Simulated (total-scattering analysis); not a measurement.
# G(r) of zinc-blende GaP

The sample is zinc-blende GaP at 1330 K, 64 atoms in a periodic box. The method: ab initio molecular dynamics, DFT, PBEsol, plane waves, PAW, Langevin thermostat, no spin, fixed volume, run in the unnamed code. The density is 4.09 g/cm³, the mean pressure 1.1 GPa. All curves are averages over 1.0 ps.

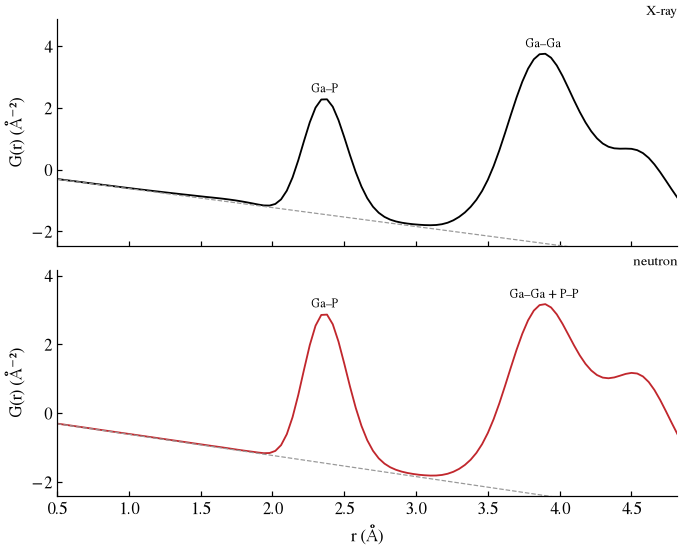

In the X-ray curve the peak at 2.36 Å comes mainly from Ga–P pairs and that at 3.88 Å from Ga–Ga pairs. In the neutron curve the peak at 2.36 Å comes mainly from Ga–P pairs and that at 3.89 Å from Ga–Ga and P–P pairs together. X-rays bring out Ga–Ga (45 % of their weight at Q = 0, 34 % for neutrons), neutrons P–P (17 % against 11 %). At small r no two atoms meet, and G(r) follows −4πρ₀r (dashed) with ρ₀ = 0.0489 atoms per Å³. Measured curves are checked by that slope. The curves include the broadening of a measurement up to Q = 25 Å⁻¹ with a Lorch window.

Values given without a source come from calculations.

Measured cost: 1.8 h on 4 threads of Arm Neoverse V1, shared host (unnamed code, dynamics stopped short of 548 steps, PBEsol, GaP, 64 atoms, k-mesh 1×1×1, cutoff 420 eV).
